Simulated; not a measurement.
# Ge3S2: one candidate structure

Where does Ge3S2 go from the start given, anti-A-type sesquioxide type (P-3m1, No. 164)?

Method: DFT r2SCAN, scalar-relativistic, plane waves, PAW.

### 1 Starting point

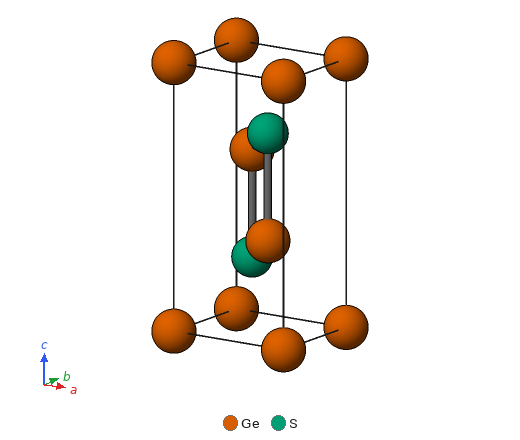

The starting structure, seen slightly off an axis (germanium orange, sulfur teal). Atoms on the faces are drawn again on the opposite ones.

As a file:

```xyz
5
Lattice="4.1049 0.0000 0.0000 -2.0525 3.5550 0.0000 0.0000 0.0000 6.3866" Properties=species:S:1:pos:R:3 pbc="T T T"
Ge    0.0000    0.0000    0.0000
Ge    0.0000    2.3700    4.1193
Ge    2.0525    1.1850    2.2672
S     0.0000    2.3700    1.5647
S     2.0525    1.1850    4.8219
```

### 2 Probe: one point at the start

input.yaml reads:

```yaml
crystal:
  lattice:
    - [4.1049074434, 0.0, 0.0]
    - [-2.0524537217, 3.5549541262, 0.0]
    - [0.0, 0.0, 6.3865691949]
  atoms:
    - { symbol: Ge, position: [0.0, 0.0, 0.0] }
    - { symbol: Ge, position: [0.3333333333, 0.6666666667, 0.645] }
    - { symbol: Ge, position: [0.6666666667, 0.3333333333, 0.355] }
    - { symbol: S, position: [0.3333333333, 0.6666666667, 0.245] }
    - { symbol: S, position: [0.6666666667, 0.3333333333, 0.755] }
basis:
  ecutwfc: 500
kpoints:
  mp_grid: { grid: [6, 6, 4] }
hamiltonian:
  xc: r2scan
scf:
  occupations: { method: gaussian, width: 0.1 }
  lower_state_search: "off"
output:
  forces: true
  stress: true
  eigenvalues: true
```

On the command line:

```console
$ dft run input.yaml --threads 1 --pin off --max-ram 2560MiB --backend cpu --events-out ev --progress --plain --runs-dir out
```

Log, cut to the lines that bear on the results:

```text
[...]
SCF converged after 8 iterations
Free energy (F): -14716.964082 eV
[...]
E sigma→0 (E₀):  -14716.959308 eV
Entropy (-TS):   -0.009547 eV (-1.909 meV/atom)
Fermi energy:    10.436130 eV
[...]
--- Forces (eV/Å), atoms counted from 1 ---
  atom   1  Ge     0.00000000    -0.00000000     0.00000000
  atom   2  Ge     0.00000000    -0.00000000     0.51326085
  atom   3  Ge     0.00000000     0.00000000    -0.51326085
  atom   4  S      0.00000000    -0.00000000    -1.10895293
  atom   5  S      0.00000000     0.00000000     1.10895293
[...]
--- Stress (GPa, compression-positive) ---
       13.421910      -0.000000       0.000000
        0.000000      13.421910       0.000000
        0.000000       0.000000       9.271604
  P = ⅓ Tr σ = 12.0385 GPa (120.385 kbar)
--- Band table (eV; the first three rows and the last of 24) ---
[...]
```

It took 5.4 s on 1 thread of Intel Xeon 6975P-C (Granite Rapids), shared host; peak memory 0.62 GiB.

From the probe: pressure 12.0 GPa, largest force 1.11 eV/Å, gap on this mesh none (metal). With stress or forces this large, a rough relaxation on a coarse mesh goes ahead of the careful one.

(Continued in part 2 of 3.)
